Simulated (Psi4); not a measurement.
# C2H6Li2O2: interaction calculation (part 1 of 2)

System: C2H6Li2O2, SMILES [Li][O]C.[Li][O]C.
Method: r2SCAN-3c/def2-mTZVPP, RKS (Psi4 1.11).

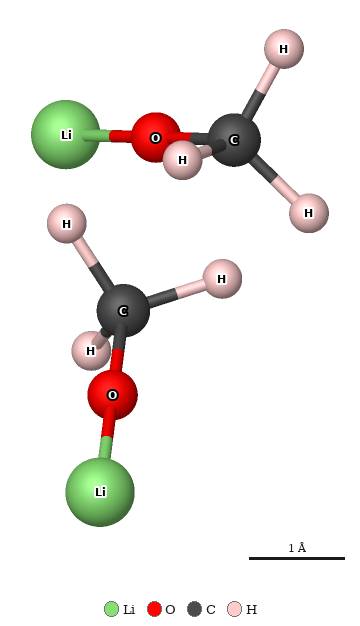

The input geometry (ball-and-stick view, seen at an oblique angle). Sticks mark near contacts.

Input file (job.py):
```python
import psi4

psi4.set_memory(1600000000)
psi4.set_num_threads(1)
psi4.set_output_file('c2h6li2o2.out', False)

m = psi4.geometry("""
0 1
Li    -1.846420    -1.004750    -1.232920
O     -0.652320    -0.355050    -0.435520
C      0.382480     0.208150     0.255380
H      1.021480    -0.543650     0.753680
H      1.054680     0.800650    -0.391820
H      0.040080     0.894650     1.051180
--
0 1
Li     1.514140    -2.603010    -0.521670
O      1.581060    -3.025000    -2.038670
C      1.638860    -3.390770    -3.353280
H      2.675010    -3.533890    -3.710700
H      1.111470    -4.341030    -3.554890
H      1.184320    -2.639810    -4.025040
units angstrom
symmetry c1
no_reorient
no_com
""")

psi4.set_options({
    'df_scf_guess': False,
    'scf_initial_accelerator': 'none',
    'puream': False,
})

e = psi4.energy('r2scan-3c', bsse_type='nocp')
print(f'r2scan-3c energy: {e:.10f} Eh')
```

Machine: 1 thread of AMD EPYC (Zen 3), 24 GiB of memory available, shared host.

Run as:
```bash
python job.py
```

The program's output:
```
Psi4 1.11 release

  //>>>>>>>>>>>>>>>>>>>>>>>>>>>>>>>>>>>//
  //   ManyBody Setup: N-Body Levels 2 //
  //<<<<<<<<<<<<<<<<<<<<<<<<<<<<<<<<<<<//

    Model chemistry "(auto)" (§A):          3
        Number of 1-body computations:      2 (nocp: 2, cp: 0, vmfc_compute: 0)
        Number of 2-body computations:      1 (nocp: 1, cp: 0, vmfc_compute: 0)

    -----------------------------------------------------------------------
                               Psi4 1.11 release

    h
    h
    h

    -----------------------------------------------------------------------

    Memory:     1.5 GiB
    Threads:    1
                ecpint, einsums, f̶o̶r̶t̶e̶, gauxc, gcp, g̶d̶m̶a̶, geometric, g̶p̶u̶_̶d̶f̶c̶c̶,
                i̶n̶t̶e̶g̶r̶a̶t̶o̶r̶x̶x̶, i̶p̶i̶, libefp, m̶d̶i̶, m̶p̶2̶d̶, m̶r̶c̶c̶, ooo,
                o̶p̶e̶n̶f̶e̶r̶m̶i̶o̶n̶p̶s̶i̶4̶, pcmsolver, p̶s̶i̶4̶f̶o̶c̶k̶c̶i̶, p̶s̶i̶x̶a̶s̶,
                p̶y̶e̶i̶n̶s̶u̶m̶s̶, r̶e̶s̶p̶, s̶i̶m̶i̶n̶t̶, s̶n̶s̶m̶p̶2̶,
                v̶2̶r̶d̶m̶_̶c̶a̶s̶s̶c̶f̶

   => Loading Basis Set <=

    Name: DEF2-MTZVPP
    Role: ORBITAL
    Keyword: BASIS

   => R2SCAN3C: Empirical Dispersion <=

        a1 =       0.420000
        a2 =       5.650000
       alp =      16.000000
        s6 =       1.000000
        s8 =       0.000000
        s9 =       2.000000
        ga =       2.000000
        gc =       1.000000
        wf =       6.000000

         ---------------------------------------------------------
                                   SCF
                              RKS Reference
                        1 Threads,   1525 MiB Core
         ---------------------------------------------------------

  ==> Geometry <==

    Molecular point group: c1
    Full point group: C1

    Geometry (in Bohr), charge = 0, multiplicity = 1:

       Center              X                  Y                   Z               Mass
    ------------   -----------------  -----------------  -----------------  -----------------
         LI          -3.489228112568    -1.898702324554    -2.329881134599     7.016003436600
         O           -1.232706146159    -0.670947260844    -0.823013522159    15.994914619570
         C            0.722782448465     0.393346493014     0.482598257919    12.000000000000
         H            1.930317442633    -1.027349608105     1.424248786235     1.007825032230
         H            1.993056349998     1.513009222348    -0.740432490477     1.007825032230
         H            0.075740223108     1.690643478141     1.986442308559     1.007825032230

  Running in c1 symmetry.

  Rotational constants: A =      5.36041  B =      0.27738  C =      0.27738 [cm^-1]
  Rotational constants: A = 160700.94126  B =   8315.59560  C =   8315.58446 [MHz]
  Nuclear repulsion =   46.923074339974555

  Charge       = 0
  Multiplicity = 1
  Electrons    = 20
  Nalpha       = 10
  Nbeta        = 10

  ==> Algorithm <==

  SCF Algorithm Type is DF.
  DIIS enabled.
  MOM disabled.
  Fractional occupation disabled.
  Guess Type is SAD.
  Energy threshold   = 1.00e-06
  Density threshold  = 1.00e-06
  Integral threshold = 1.00e-12

  ==> Primary Basis <==

  Basis Set: DEF2-MTZVPP
    Blend: DEF2-MTZVPP
    Number of shells: 35
    Number of basis functions: 72
    Number of Cartesian functions: 72
    Spherical Harmonics?: false
    Max angular momentum: 2

  ==> DFT Potential <==

   => LibXC <=

    Version 7.1.2

   => Composite Functional: R2SCAN3C <=

    Deriv               =              1
    GGA                 =           TRUE
    Meta                =           TRUE

    Exchange Hybrid     =          FALSE
    MP2 Hybrid          =          FALSE

   => Exchange Functionals <=

    1.0000   XC_MGGA_X_R2SCAN

   => Correlation Functionals <=

    1.0000   XC_MGGA_C_R2SCAN

   => LibXC Density Thresholds  <==

    XC_MGGA_C_R2SCAN:  1.00E-15
    XC_MGGA_X_R2SCAN:  1.00E-11

   => Molecular Quadrature <=

    Radial Scheme          =       TREUTLER
    Pruning Scheme         =           NONE
    Nuclear Scheme         =       TREUTLER

    Blocking Scheme        =         OCTREE
    BS radius alpha        =              1
    Pruning alpha          =              1
    Radial Points          =             75
    Spherical Points       =            302
    Total Points           =         130564
    Total Blocks           =           1039
    Max Points             =            256
    Max Functions          =             71
    Weights Tolerance      =       1.00E-15

   => Loading Basis Set <=

    Name: (DEF2-MTZVPP AUX)
    Role: JKFIT
    Keyword: DF_BASIS_SCF

  ==> Integral Setup <==

  DFHelper Memory: AOs need 0.014 GiB; user supplied 0.521 GiB.
  SCF_SUBTYPE=INCORE selected. In-core MEM_DF algorithm will be used.
  Using in-core AOs.

  ==> MemDFJK: Density-Fitted J/K Matrices <==

    J tasked:                   Yes
    K tasked:                    No
    wK tasked:                   No
    Memory [MiB]:               533
    Algorithm:                 Core
    Schwarz Cutoff:           1E-12
    Mask sparsity (%):       0.5401
    Fitting Condition:        1E-10

   => Auxiliary Basis Set <=

  Basis Set: (DEF2-MTZVPP AUX)
    Blend: DEF2-UNIVERSAL-JKFIT
    Number of shells: 85
    Number of basis functions: 302
    Number of Cartesian functions: 302
    Spherical Harmonics?: false
    Max angular momentum: 4

  Cached 100.0% of DFT collocation blocks in 0.597 [GiB].

  Minimum eigenvalue in the overlap matrix is 4.4721224383E-04.
  Reciprocal condition number of the overlap matrix is 5.3572032704E-05.
    Using symmetric orthogonalization.

  ==> Pre-Iterations <==

  SCF Guess: Superposition of Atomic Densities via on-the-fly atomic UHF (no occupation information).

   -------------------------
    Irrep   Nso     Nmo
   -------------------------
     A         72      72
   -------------------------
    Total      72      72
   -------------------------

  ==> Iterations <==

                           Total Energy        Delta E     RMS |[F,P]|

   @DF-RKS iter SAD:  -122.05402609872455   -1.22054e+02   0.00000e+00
   @DF-RKS iter   1:  -122.24657353478884   -1.92547e-01   1.32513e-02 DIIS
   @DF-RKS iter   2:  -118.08606850501643    4.16051e+00   3.29819e-02 DIIS
   @DF-RKS iter   3:  -122.56178081346428   -4.47571e+00   5.91231e-03 DIIS
   @DF-RKS iter   4:  -122.61192066637193   -5.01399e-02   3.54027e-03 DIIS
   @DF-RKS iter   5:  -122.64115125054715   -2.92306e-02   5.70181e-04 DIIS
   @DF-RKS iter   6:  -122.64184795000010   -6.96699e-04   1.18708e-04 DIIS
   @DF-RKS iter   7:  -122.64187540808952   -2.74581e-05   1.62744e-05 DIIS
   @DF-RKS iter   8:  -122.64187584491033   -4.36821e-07   2.94324e-06 DIIS
   @DF-RKS iter   9:  -122.64187586321174   -1.83014e-08   6.66458e-07 DIIS
  Energy and wave function converged.

  ==> Post-Iterations <==

   Electrons on quadrature grid:
      Ntotal   =   20.0000045158 ; deviation = 4.516e-06

    Orbital Energies [Eh]
    ---------------------

    Doubly Occupied:

       1A    -18.839266     2A    -10.015105     3A     -1.901779
       4A     -0.858561     5A     -0.558399     6A     -0.339915
       7A     -0.339905     8A     -0.331277     9A     -0.158208
      10A     -0.158205

    Virtual:

      11A     -0.028124    12A      0.080341    13A      0.080342
      14A      0.098196    15A      0.131309    16A      0.166980
      17A      0.221842    18A      0.242323    19A      0.242328
      20A      0.248518    21A      0.248535    22A      0.399855
      23A      0.425641    24A      0.497305    25A      0.497311
      26A      0.546995    27A      0.547008    28A      0.550256
      29A      0.651276    30A      0.651278    31A      0.739737
      32A      0.809547    33A      0.809561    34A      0.835190
      35A      1.059715    36A      1.074684    37A      1.074704
      38A      1.128543    39A      1.340763    40A      1.374922
      41A      1.374932    42A      1.486966    43A      1.684025
      44A      1.806418    45A      1.806446    46A      1.932712
      47A      2.161986    48A      2.162011    49A      2.307565
      50A      2.307583    51A      2.355360    52A      2.563642
      53A      2.642634    54A      2.697266    55A      2.697307
      56A      2.811040    57A      2.811043    58A      2.957566
      59A      2.957620    60A      3.055927    61A      3.227535
      62A      3.281453    63A      3.281469    64A      3.467957
      65A      3.610062    66A      3.610103    67A      4.224499
      68A      4.829756    69A      8.125930    70A     15.170573
      71A     28.403306    72A     52.184973

    Final Occupation by Irrep:
              A
    DOCC [    10 ]
    NA   [    10 ]
    NB   [    10 ]

  @DF-RKS Final Energy:  -122.64187586321174

   => Energetics <=

    Nuclear Repulsion Energy =             46.9230743399745549
    One-Electron Energy =                -261.0233899961563111
    Two-Electron Energy =                 108.4947477671004776
    DFT Exchange-Correlation Energy =     -17.0396109670458422
    Empirical Dispersion Energy =           0.0033029929153796
    VV10 Nonlocal Energy =                  0.0000000000000000
    Total Energy =                       -122.6418758632117374

Computation Completed

Properties will be evaluated at   0.000000,   0.000000,   0.000000 [a0]

Properties computed using the SCF density matrix

 Multipole Moments:

 ------------------------------------------------------------------------------------
     Multipole            Electronic (a.u.)      Nuclear  (a.u.)        Total (a.u.)
 ------------------------------------------------------------------------------------

 L = 1.  Multiply by 2.5417464519 to convert [e a0] to [Debye]
 Dipole X            :         10.4910969          -11.9935248           -1.5024279
 Dipole Y            :          5.7098698           -6.5273030           -0.8174332
 Dipole Z            :          7.0046026           -8.0079034           -1.0033009
 Magnitude           :                                                    1.9829521

 ------------------------------------------------------------------------------------

	total time  =          8 seconds =       0.13 minutes

    Psi4 run time: 0:00:07.92

    -----------------------------------------------------------------------
                               Psi4 1.11 release

    h
    h
    h

    -----------------------------------------------------------------------

    Memory:     1.5 GiB
    Threads:    1
                ecpint, einsums, f̶o̶r̶t̶e̶, gauxc, gcp, g̶d̶m̶a̶, geometric, g̶p̶u̶_̶d̶f̶c̶c̶,
                i̶n̶t̶e̶g̶r̶a̶t̶o̶r̶x̶x̶, i̶p̶i̶, libefp, m̶d̶i̶, m̶p̶2̶d̶, m̶r̶c̶c̶, ooo,
                o̶p̶e̶n̶f̶e̶r̶m̶i̶o̶n̶p̶s̶i̶4̶, pcmsolver, p̶s̶i̶4̶f̶o̶c̶k̶c̶i̶, p̶s̶i̶x̶a̶s̶,
                p̶y̶e̶i̶n̶s̶u̶m̶s̶, r̶e̶s̶p̶, s̶i̶m̶i̶n̶t̶, s̶n̶s̶m̶p̶2̶,
                v̶2̶r̶d̶m̶_̶c̶a̶s̶s̶c̶f̶

  ==> Geometry <==

    Molecular point group: c1
    Full point group: C1

    Geometry (in Bohr), charge = 0, multiplicity = 1:

       Center              X                  Y                   Z               Mass
    ------------   -----------------  -----------------  -----------------  -----------------
         LI           2.861309915601    -4.918976001828    -0.985813427868     7.016003436600
         O            2.987770387916    -5.716421529510    -3.852527960187    15.994914619570
         C            3.096996557968    -6.407626654419    -6.336780821975    12.000000000000
         H            5.055036282861    -6.678084257494    -7.012206733736     1.007825032230
         H            2.100373896663    -8.203357802396    -6.717768506129     1.007825032230
         H            2.238040444902    -4.988517923245    -7.606223244013     1.007825032230

  Running in c1 symmetry.

  Rotational constants: A =      0.75638  B =      0.02428  C =      0.02363 [cm^-1]
  Rotational constants: A =  22675.84629  B =    728.01606  C =    708.47966 [MHz]
  Nuclear repulsion =   46.923158754533333

  Charge       = 0
  Multiplicity = 1
  Electrons    = 20
  Nalpha       = 10
  Nbeta        = 10

   => Molecular Quadrature <=

    Radial Scheme          =       TREUTLER
    Pruning Scheme         =           NONE
    Nuclear Scheme         =       TREUTLER
```

Cost: the Psi4 run behind this (12 atoms in its input) took 46 s of wall time on one thread of AMD EPYC 7B13 (Zen 3). The machine was shared with other jobs, which can slow a run.
